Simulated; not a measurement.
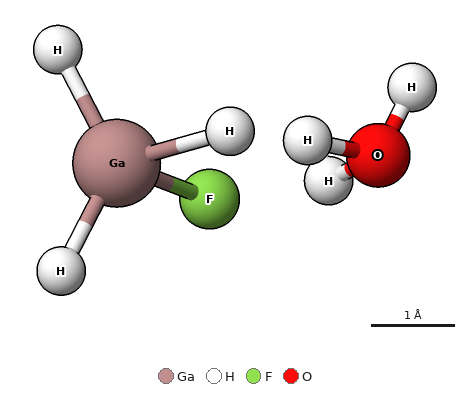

The input geometry (ball-and-stick view, seen at a tilt). Sticks mark near contacts.

# Molecular dynamics of GaH6OF (part 1 of 5)

The run: molecular dynamics of GaH6OF. Method and program: UHF/def2-SVP.

It belongs to a series of runs on one base structure; here: dynamics from the highest image of the converged band.

**Input**
```yaml
crystal:
  periodic: [false, false, false]
  atoms:
    - { symbol: Ga, position_ang: [-0.645183, -1.183352, 0.455765] }
    - { symbol: H, position_ang: [-1.123833, 0.479512, 0.124721] }
    - { symbol: H, position_ang: [-1.159598, -2.035105, -0.762992] }
    - { symbol: H, position_ang: [-0.921319, -1.452203, 1.977365] }
    - { symbol: H, position_ang: [1.278964, 0.673155, -0.183149] }
    - { symbol: F, position_ang: [1.161259, -0.791396, 0.192506] }
    - { symbol: H, position_ang: [-0.244317, 1.075268, -0.135462] }
    - { symbol: O, position_ang: [0.78611, 1.514581, -0.372073] }
    - { symbol: H, position_ang: [0.867919, 1.719539, -1.29668] }
magnetization:
  spin_polarized: true
basis:
  gaussian: { orbitals: def2-SVP }
hamiltonian:
  xc: hf
md:
  timestep: 0.5
  n_steps: 200
  ensemble: nve
  temperature: 100.0
  initial_velocities: maxwell_boltzmann
  seed: 9864
```

Hardware: 2 threads of Intel Xeon (Granite Rapids), 16 GiB of memory available, shared host.

Launched with:
```bash
dft run input.yaml --threads 2 --pin off --max-ram 3072MiB --backend cpu --events-out ev --progress --plain --runs-dir out
```

**What the program printed**
```
Engine: dft, x86_64-unknown-linux-gnu
Functional definition: HF
  exchange = exact_x
  correlation = 0
954 factors; integrals over basis functions are off by at most 3.7e-4 eV
mean field evaluation 1: about -57158.3748 eV, gradient 2.4e1 eV
mean field evaluation 2: about -57158.4103 eV, gradient 2.4e1 eV
mean field evaluation 4: about -57160.6964 eV, gradient 1.8e0 eV
mean field evaluation 8: about -57160.7219 eV, gradient 1.5e-1 eV
mean field -57160.72201547 eV, -2100.6177891396 hartree, gradient 1.8e-5 eV, S^2 0.000000; 0 other end points of the search recorded, 0 dependent functions left out
the calculation of the forces begins
reference -57160.72201547 eV, -2100.6177891396 hartree; 27, 27 occupied and 63, 63 virtual orbitals, 954 factors
md step     0: t =     0.00 fs  T =   100.0 K  F+E_penalty+E_count = -57160.72201547 eV  E_kin = 0.090482 eV  conserved = -57160.63153347 eV  (37 SCF iters)
these checks for a lower state are left out or cut short: starts, cluster_reference, orbital_swaps, neighbouring_geometries, increment
954 factors; integrals over basis functions are off by at most 3.6e-4 eV
mean field evaluation 16: about -57160.7198 eV, gradient 2.3e-4 eV
mean field -57160.71976192 eV, -2100.6177063230 hartree, gradient 2.9e-5 eV, S^2 0.000000; 0 other end points of the search recorded, 0 dependent functions left out
the calculation of the forces begins
reference -57160.71976192 eV, -2100.6177063230 hartree; 27, 27 occupied and 63, 63 virtual orbitals, 954 factors
md step     1: t =     0.50 fs  T =    97.6 K  F+E_penalty+E_count = -57160.71976192 eV  E_kin = 0.088309 eV  conserved = -57160.63145323 eV  (36 SCF iters)
[... from here on the SCF iterations and repeated set-up lines of each step are left out, up to the last step ...]
md step     2: t =     1.00 fs  T =    91.5 K  F+E_penalty+E_count = -57160.71407563 eV  E_kin = 0.082786 eV  conserved = -57160.63129004 eV  (36 SCF iters)
md step     3: t =     1.50 fs  T =    84.3 K  F+E_penalty+E_count = -57160.70743400 eV  E_kin = 0.076312 eV  conserved = -57160.63112177 eV  (36 SCF iters)
md step     4: t =     2.00 fs  T =    78.9 K  F+E_penalty+E_count = -57160.70241607 eV  E_kin = 0.071390 eV  conserved = -57160.63102598 eV  (37 SCF iters)
md step     5: t =     2.50 fs  T =    76.8 K  F+E_penalty+E_count = -57160.70051749 eV  E_kin = 0.069482 eV  conserved = -57160.63103547 eV  (37 SCF iters)
md step     6: t =     3.00 fs  T =    77.9 K  F+E_penalty+E_count = -57160.70163663 eV  E_kin = 0.070512 eV  conserved = -57160.63112454 eV  (36 SCF iters)
md step     7: t =     3.50 fs  T =    80.9 K  F+E_penalty+E_count = -57160.70445122 eV  E_kin = 0.073217 eV  conserved = -57160.63123393 eV  (38 SCF iters)
md step     8: t =     4.00 fs  T =    84.0 K  F+E_penalty+E_count = -57160.70731635 eV  E_kin = 0.076004 eV  conserved = -57160.63131262 eV  (37 SCF iters)
md step     9: t =     4.50 fs  T =    85.9 K  F+E_penalty+E_count = -57160.70906194 eV  E_kin = 0.077720 eV  conserved = -57160.63134196 eV  (36 SCF iters)
md step    10: t =     5.00 fs  T =    86.2 K  F+E_penalty+E_count = -57160.70930800 eV  E_kin = 0.077976 eV  conserved = -57160.63133196 eV  (36 SCF iters)
md step    11: t =     5.50 fs  T =    85.1 K  F+E_penalty+E_count = -57160.70832690 eV  E_kin = 0.077023 eV  conserved = -57160.63130398 eV  (37 SCF iters)
md step    12: t =     6.00 fs  T =    83.4 K  F+E_penalty+E_count = -57160.70671158 eV  E_kin = 0.075437 eV  conserved = -57160.63127414 eV  (37 SCF iters)
md step    13: t =     6.50 fs  T =    81.6 K  F+E_penalty+E_count = -57160.70509802 eV  E_kin = 0.073850 eV  conserved = -57160.63124822 eV  (37 SCF iters)
md step    14: t =     7.00 fs  T =    80.5 K  F+E_penalty+E_count = -57160.70404524 eV  E_kin = 0.072821 eV  conserved = -57160.63122422 eV  (36 SCF iters)
md step    15: t =     7.50 fs  T =    80.5 K  F+E_penalty+E_count = -57160.70405132 eV  E_kin = 0.072854 eV  conserved = -57160.63119713 eV  (37 SCF iters)
md step    16: t =     8.00 fs  T =    82.3 K  F+E_penalty+E_count = -57160.70562400 eV  E_kin = 0.074459 eV  conserved = -57160.63116545 eV  (36 SCF iters)
md step    17: t =     8.50 fs  T =    86.4 K  F+E_penalty+E_count = -57160.70930500 eV  E_kin = 0.078169 eV  conserved = -57160.63113636 eV  (38 SCF iters)
md step    18: t =     9.00 fs  T =    93.3 K  F+E_penalty+E_count = -57160.71555999 eV  E_kin = 0.084432 eV  conserved = -57160.63112781 eV  (37 SCF iters)
md step    19: t =     9.50 fs  T =   103.2 K  F+E_penalty+E_count = -57160.72449861 eV  E_kin = 0.093336 eV  conserved = -57160.63116267 eV  (38 SCF iters)
md step    20: t =    10.00 fs  T =   115.2 K  F+E_penalty+E_count = -57160.73552455 eV  E_kin = 0.104273 eV  conserved = -57160.63125148 eV  (38 SCF iters)
md step    21: t =    10.50 fs  T =   128.0 K  F+E_penalty+E_count = -57160.74719028 eV  E_kin = 0.115818 eV  conserved = -57160.63137221 eV  (36 SCF iters)
md step    22: t =    11.00 fs  T =   139.3 K  F+E_penalty+E_count = -57160.75754907 eV  E_kin = 0.126078 eV  conserved = -57160.63147153 eV  (37 SCF iters)
md step    23: t =    11.50 fs  T =   147.5 K  F+E_penalty+E_count = -57160.76498747 eV  E_kin = 0.133496 eV  conserved = -57160.63149168 eV  (38 SCF iters)
md step    24: t =    12.00 fs  T =   152.2 K  F+E_penalty+E_count = -57160.76911493 eV  E_kin = 0.137707 eV  conserved = -57160.63140791 eV  (36 SCF iters)
md step    25: t =    12.50 fs  T =   154.6 K  F+E_penalty+E_count = -57160.77115785 eV  E_kin = 0.139914 eV  conserved = -57160.63124357 eV  (38 SCF iters)
md step    26: t =    13.00 fs  T =   157.6 K  F+E_penalty+E_count = -57160.77361305 eV  E_kin = 0.142556 eV  conserved = -57160.63105742 eV  (35 SCF iters)
md step    27: t =    13.50 fs  T =   164.0 K  F+E_penalty+E_count = -57160.77933953 eV  E_kin = 0.148422 eV  conserved = -57160.63091721 eV  (37 SCF iters)
md step    28: t =    14.00 fs  T =   176.4 K  F+E_penalty+E_count = -57160.79049721 eV  E_kin = 0.159623 eV  conserved = -57160.63087469 eV  (37 SCF iters)
md step    29: t =    14.50 fs  T =   195.4 K  F+E_penalty+E_count = -57160.80772841 eV  E_kin = 0.176778 eV  conserved = -57160.63095070 eV  (24 SCF iters)
md step    30: t =    15.00 fs  T =   219.6 K  F+E_penalty+E_count = -57160.82984167 eV  E_kin = 0.198715 eV  conserved = -57160.63112716 eV  (25 SCF iters)
md step    31: t =    15.50 fs  T =   246.2 K  F+E_penalty+E_count = -57160.85412981 eV  E_kin = 0.222784 eV  conserved = -57160.63134534 eV  (25 SCF iters)
md step    32: t =    16.00 fs  T =   271.7 K  F+E_penalty+E_count = -57160.87733058 eV  E_kin = 0.245814 eV  conserved = -57160.63151654 eV  (25 SCF iters)
md step    33: t =    16.50 fs  T =   293.4 K  F+E_penalty+E_count = -57160.89704441 eV  E_kin = 0.265495 eV  conserved = -57160.63154893 eV  (25 SCF iters)
md step    34: t =    17.00 fs  T =   311.4 K  F+E_penalty+E_count = -57160.91313312 eV  E_kin = 0.281735 eV  conserved = -57160.63139788 eV  (25 SCF iters)
md step    35: t =    17.50 fs  T =   328.5 K  F+E_penalty+E_count = -57160.92831483 eV  E_kin = 0.297191 eV  conserved = -57160.63112408 eV  (25 SCF iters)
md step    36: t =    18.00 fs  T =   349.5 K  F+E_penalty+E_count = -57160.94716198 eV  E_kin = 0.316259 eV  conserved = -57160.63090249 eV  (25 SCF iters)
md step    37: t =    18.50 fs  T =   378.5 K  F+E_penalty+E_count = -57160.97341768 eV  E_kin = 0.342465 eV  conserved = -57160.63095228 eV  (25 SCF iters)
md step    38: t =    19.00 fs  T =   414.8 K  F+E_penalty+E_count = -57161.00676805 eV  E_kin = 0.375364 eV  conserved = -57160.63140415 eV  (25 SCF iters)
md step    39: t =    19.50 fs  T =   451.9 K  F+E_penalty+E_count = -57161.04105591 eV  E_kin = 0.408856 eV  conserved = -57160.63219996 eV  (25 SCF iters)
md step    40: t =    20.00 fs  T =   477.8 K  F+E_penalty+E_count = -57161.06539280 eV  E_kin = 0.432304 eV  conserved = -57160.63308890 eV  (25 SCF iters)
md step    41: t =    20.50 fs  T =   480.2 K  F+E_penalty+E_count = -57161.06820599 eV  E_kin = 0.434531 eV  conserved = -57160.63367480 eV  (25 SCF iters)
md step    42: t =    21.00 fs  T =   453.1 K  F+E_penalty+E_count = -57161.04340999 eV  E_kin = 0.409932 eV  conserved = -57160.63347837 eV  (25 SCF iters)
md step    43: t =    21.50 fs  T =   403.5 K  F+E_penalty+E_count = -57160.99728204 eV  E_kin = 0.365072 eV  conserved = -57160.63220976 eV  (25 SCF iters)
md step    44: t =    22.00 fs  T =   355.1 K  F+E_penalty+E_count = -57160.95161707 eV  E_kin = 0.321274 eV  conserved = -57160.63034345 eV  (24 SCF iters)
md step    45: t =    22.50 fs  T =   338.4 K  F+E_penalty+E_count = -57160.93544745 eV  E_kin = 0.306189 eV  conserved = -57160.62925831 eV  (24 SCF iters)
md step    46: t =    23.00 fs  T =   370.2 K  F+E_penalty+E_count = -57160.96493338 eV  E_kin = 0.334934 eV  conserved = -57160.62999963 eV  (24 SCF iters)
md step    47: t =    23.50 fs  T =   438.7 K  F+E_penalty+E_count = -57161.02891518 eV  E_kin = 0.396934 eV  conserved = -57160.63198087 eV  (28 SCF iters)
md step    48: t =    24.00 fs  T =   512.2 K  F+E_penalty+E_count = -57161.09715096 eV  E_kin = 0.463447 eV  conserved = -57160.63370420 eV  (25 SCF iters)
md step    49: t =    24.50 fs  T =   560.8 K  F+E_penalty+E_count = -57161.14178692 eV  E_kin = 0.507467 eV  conserved = -57160.63432040 eV  (25 SCF iters)
md step    50: t =    25.00 fs  T =   571.2 K  F+E_penalty+E_count = -57161.15079175 eV  E_kin = 0.516859 eV  conserved = -57160.63393276 eV  (25 SCF iters)
md step    51: t =    25.50 fs  T =   546.7 K  F+E_penalty+E_count = -57161.12770898 eV  E_kin = 0.494689 eV  conserved = -57160.63302037 eV  (25 SCF iters)
md step    52: t =    26.00 fs  T =   500.6 K  F+E_penalty+E_count = -57161.08497183 eV  E_kin = 0.452940 eV  conserved = -57160.63203227 eV  (24 SCF iters)
md step    53: t =    26.50 fs  T =   448.3 K  F+E_penalty+E_count = -57161.03694610 eV  E_kin = 0.405657 eV  conserved = -57160.63128930 eV  (25 SCF iters)
md step    54: t =    27.00 fs  T =   402.1 K  F+E_penalty+E_count = -57160.99474563 eV  E_kin = 0.363801 eV  conserved = -57160.63094434 eV  (24 SCF iters)
md step    55: t =    27.50 fs  T =   367.8 K  F+E_penalty+E_count = -57160.96369741 eV  E_kin = 0.332759 eV  conserved = -57160.63093819 eV  (24 SCF iters)
md step    56: t =    28.00 fs  T =   345.9 K  F+E_penalty+E_count = -57160.94406742 eV  E_kin = 0.313011 eV  conserved = -57160.63105672 eV  (25 SCF iters)
md step    57: t =    28.50 fs  T =   335.0 K  F+E_penalty+E_count = -57160.93416923 eV  E_kin = 0.303078 eV  conserved = -57160.63109111 eV  (25 SCF iters)
md step    58: t =    29.00 fs  T =   334.4 K  F+E_penalty+E_count = -57160.93349570 eV  E_kin = 0.302528 eV  conserved = -57160.63096788 eV  (25 SCF iters)
md step    59: t =    29.50 fs  T =   346.0 K  F+E_penalty+E_count = -57160.94386096 eV  E_kin = 0.313087 eV  conserved = -57160.63077355 eV  (25 SCF iters)
md step    60: t =    30.00 fs  T =   373.0 K  F+E_penalty+E_count = -57160.96816615 eV  E_kin = 0.337478 eV  conserved = -57160.63068807 eV  (24 SCF iters)
md step    61: t =    30.50 fs  T =   416.4 K  F+E_penalty+E_count = -57161.00769603 eV  E_kin = 0.376776 eV  conserved = -57160.63091963 eV  (24 SCF iters)
md step    62: t =    31.00 fs  T =   472.3 K  F+E_penalty+E_count = -57161.05901998 eV  E_kin = 0.427367 eV  conserved = -57160.63165318 eV  (24 SCF iters)
md step    63: t =    31.50 fs  T =   528.8 K  F+E_penalty+E_count = -57161.11143441 eV  E_kin = 0.478466 eV  conserved = -57160.63296814 eV  (25 SCF iters)
md step    64: t =    32.00 fs  T =   565.6 K  F+E_penalty+E_count = -57161.14642225 eV  E_kin = 0.511804 eV  conserved = -57160.63461861 eV  (24 SCF iters)
md step    65: t =    32.50 fs  T =   559.9 K  F+E_penalty+E_count = -57161.14233711 eV  E_kin = 0.506614 eV  conserved = -57160.63572285 eV  (24 SCF iters)
md step    66: t =    33.00 fs  T =   501.0 K  F+E_penalty+E_count = -57161.08821274 eV  E_kin = 0.453358 eV  conserved = -57160.63485520 eV  (24 SCF iters)
md step    67: t =    33.50 fs  T =   411.0 K  F+E_penalty+E_count = -57161.00339936 eV  E_kin = 0.371860 eV  conserved = -57160.63153978 eV  (24 SCF iters)
md step    68: t =    34.00 fs  T =   345.4 K  F+E_penalty+E_count = -57160.94074909 eV  E_kin = 0.312510 eV  conserved = -57160.62823958 eV  (24 SCF iters)
md step    69: t =    34.50 fs  T =   354.6 K  F+E_penalty+E_count = -57160.94930419 eV  E_kin = 0.320853 eV  conserved = -57160.62845132 eV  (25 SCF iters)
md step    70: t =    35.00 fs  T =   436.0 K  F+E_penalty+E_count = -57161.02623226 eV  E_kin = 0.394467 eV  conserved = -57160.63176548 eV  (33 SCF iters)
md step    71: t =    35.50 fs  T =   538.5 K  F+E_penalty+E_count = -57161.12194856 eV  E_kin = 0.487233 eV  conserved = -57160.63471541 eV  (24 SCF iters)
md step    72: t =    36.00 fs  T =   610.8 K  F+E_penalty+E_count = -57161.18820990 eV  E_kin = 0.552690 eV  conserved = -57160.63551950 eV  (25 SCF iters)
md step    73: t =    36.50 fs  T =   632.1 K  F+E_penalty+E_count = -57161.20671945 eV  E_kin = 0.571978 eV  conserved = -57160.63474194 eV  (25 SCF iters)
md step    74: t =    37.00 fs  T =   608.8 K  F+E_penalty+E_count = -57161.18427959 eV  E_kin = 0.550863 eV  conserved = -57160.63341693 eV  (25 SCF iters)
md step    75: t =    37.50 fs  T =   559.4 K  F+E_penalty+E_count = -57161.13830205 eV  E_kin = 0.506152 eV  conserved = -57160.63215032 eV  (35 SCF iters)
md step    76: t =    38.00 fs  T =   503.9 K  F+E_penalty+E_count = -57161.08709309 eV  E_kin = 0.455924 eV  conserved = -57160.63116918 eV  (34 SCF iters)
md step    77: t =    38.50 fs  T =   458.7 K  F+E_penalty+E_count = -57161.04555050 eV  E_kin = 0.415018 eV  conserved = -57160.63053296 eV  (35 SCF iters)
md step    78: t =    39.00 fs  T =   434.8 K  F+E_penalty+E_count = -57161.02364640 eV  E_kin = 0.393411 eV  conserved = -57160.63023543 eV  (35 SCF iters)
md step    79: t =    39.50 fs  T =   437.6 K  F+E_penalty+E_count = -57161.02615774 eV  E_kin = 0.395918 eV  conserved = -57160.63024002 eV  (29 SCF iters)
md step    80: t =    40.00 fs  T =   467.0 K  F+E_penalty+E_count = -57161.05306616 eV  E_kin = 0.422573 eV  conserved = -57160.63049365 eV  (37 SCF iters)
md step    81: t =    40.50 fs  T =   518.8 K  F+E_penalty+E_count = -57161.10037335 eV  E_kin = 0.469428 eV  conserved = -57160.63094502 eV  (34 SCF iters)
md step    82: t =    41.00 fs  T =   585.1 K  F+E_penalty+E_count = -57161.16101485 eV  E_kin = 0.529435 eV  conserved = -57160.63157941 eV  (35 SCF iters)
md step    83: t =    41.50 fs  T =   655.2 K  F+E_penalty+E_count = -57161.22532110 eV  E_kin = 0.592859 eV  conserved = -57160.63246255 eV  (35 SCF iters)
md step    84: t =    42.00 fs  T =   714.7 K  F+E_penalty+E_count = -57161.28042494 eV  E_kin = 0.646705 eV  conserved = -57160.63371967 eV  (34 SCF iters)
md step    85: t =    42.50 fs  T =   744.8 K  F+E_penalty+E_count = -57161.30915008 eV  E_kin = 0.673880 eV  conserved = -57160.63527014 eV  (34 SCF iters)
md step    86: t =    43.00 fs  T =   725.3 K  F+E_penalty+E_count = -57161.29252557 eV  E_kin = 0.656291 eV  conserved = -57160.63623478 eV  (24 SCF iters)
md step    87: t =    43.50 fs  T =   650.9 K  F+E_penalty+E_count = -57161.22378810 eV  E_kin = 0.588963 eV  conserved = -57160.63482559 eV  (24 SCF iters)
md step    88: t =    44.00 fs  T =   554.6 K  F+E_penalty+E_count = -57161.13237443 eV  E_kin = 0.501780 eV  conserved = -57160.63059483 eV  (24 SCF iters)
md step    89: t =    44.50 fs  T =   505.0 K  F+E_penalty+E_count = -57161.08438637 eV  E_kin = 0.456935 eV  conserved = -57160.62745126 eV  (24 SCF iters)
md step    90: t =    45.00 fs  T =   547.6 K  F+E_penalty+E_count = -57161.12509801 eV  E_kin = 0.495497 eV  conserved = -57160.62960098 eV  (24 SCF iters)
md step    91: t =    45.50 fs  T =   650.6 K  F+E_penalty+E_count = -57161.22312483 eV  E_kin = 0.588686 eV  conserved = -57160.63443837 eV  (24 SCF iters)
md step    92: t =    46.00 fs  T =   738.7 K  F+E_penalty+E_count = -57161.30521991 eV  E_kin = 0.668361 eV  conserved = -57160.63685913 eV  (24 SCF iters)
md step    93: t =    46.50 fs  T =   764.9 K  F+E_penalty+E_count = -57161.32816536 eV  E_kin = 0.692129 eV  conserved = -57160.63603685 eV  (38 SCF iters)
md step    94: t =    47.00 fs  T =   732.1 K  F+E_penalty+E_count = -57161.29636679 eV  E_kin = 0.662420 eV  conserved = -57160.63394702 eV  (33 SCF iters)
md step    95: t =    47.50 fs  T =   668.0 K  F+E_penalty+E_count = -57161.23655930 eV  E_kin = 0.604403 eV  conserved = -57160.63215593 eV  (35 SCF iters)
md step    96: t =    48.00 fs  T =   600.1 K  F+E_penalty+E_count = -57161.17409805 eV  E_kin = 0.542975 eV  conserved = -57160.63112339 eV  (36 SCF iters)
md step    97: t =    48.50 fs  T =   545.7 K  F+E_penalty+E_count = -57161.12447032 eV  E_kin = 0.493769 eV  conserved = -57160.63070107 eV  (36 SCF iters)
md step    98: t =    49.00 fs  T =   512.7 K  F+E_penalty+E_count = -57161.09445920 eV  E_kin = 0.463881 eV  conserved = -57160.63057813 eV  (38 SCF iters)
md step    99: t =    49.50 fs  T =   503.8 K  F+E_penalty+E_count = -57161.08633120 eV  E_kin = 0.455820 eV  conserved = -57160.63051160 eV  (37 SCF iters)
md step   100: t =    50.00 fs  T =   520.4 K  F+E_penalty+E_count = -57161.10131809 eV  E_kin = 0.470871 eV  conserved = -57160.63044689 eV  (36 SCF iters)
md step   101: t =    50.50 fs  T =   563.3 K  F+E_penalty+E_count = -57161.14032675 eV  E_kin = 0.509728 eV  conserved = -57160.63059916 eV  (35 SCF iters)
md step   102: t =    51.00 fs  T =   629.2 K  F+E_penalty+E_count = -57161.20071586 eV  E_kin = 0.569300 eV  conserved = -57160.63141608 eV  (35 SCF iters)
md step   103: t =    51.50 fs  T =   703.7 K  F+E_penalty+E_count = -57161.26998612 eV  E_kin = 0.636693 eV  conserved = -57160.63329340 eV  (35 SCF iters)
md step   104: t =    52.00 fs  T =   757.1 K  F+E_penalty+E_count = -57161.32100466 eV  E_kin = 0.685023 eV  conserved = -57160.63598193 eV  (34 SCF iters)
md step   105: t =    52.50 fs  T =   751.3 K  F+E_penalty+E_count = -57161.31769654 eV  E_kin = 0.679825 eV  conserved = -57160.63787129 eV  (34 SCF iters)
md step   106: t =    53.00 fs  T =   667.9 K  F+E_penalty+E_count = -57161.24051933 eV  E_kin = 0.604304 eV  conserved = -57160.63621499 eV  (33 SCF iters)
md step   107: t =    53.50 fs  T =   545.6 K  F+E_penalty+E_count = -57161.12411450 eV  E_kin = 0.493643 eV  conserved = -57160.63047121 eV  (25 SCF iters)
md step   108: t =    54.00 fs  T =   476.4 K  F+E_penalty+E_count = -57161.05727009 eV  E_kin = 0.431042 eV  conserved = -57160.62622829 eV  (24 SCF iters)
md step   109: t =    54.50 fs  T =   522.0 K  F+E_penalty+E_count = -57161.10127871 eV  E_kin = 0.472290 eV  conserved = -57160.62898825 eV  (34 SCF iters)
md step   110: t =    55.00 fs  T =   643.0 K  F+E_penalty+E_count = -57161.21671610 eV  E_kin = 0.581843 eV  conserved = -57160.63487307 eV  (35 SCF iters)
md step   111: t =    55.50 fs  T =   747.9 K  F+E_penalty+E_count = -57161.31430267 eV  E_kin = 0.676707 eV  conserved = -57160.63759555 eV  (35 SCF iters)
md step   112: t =    56.00 fs  T =   782.0 K  F+E_penalty+E_count = -57161.34424440 eV  E_kin = 0.707605 eV  conserved = -57160.63663964 eV  (35 SCF iters)
```

Cost: the run behind this (9 atoms in its input) took 2.9 min (wall time) on 2 threads of Intel Xeon 6975P-C (Granite Rapids). The machine was shared, and the program was a development build.
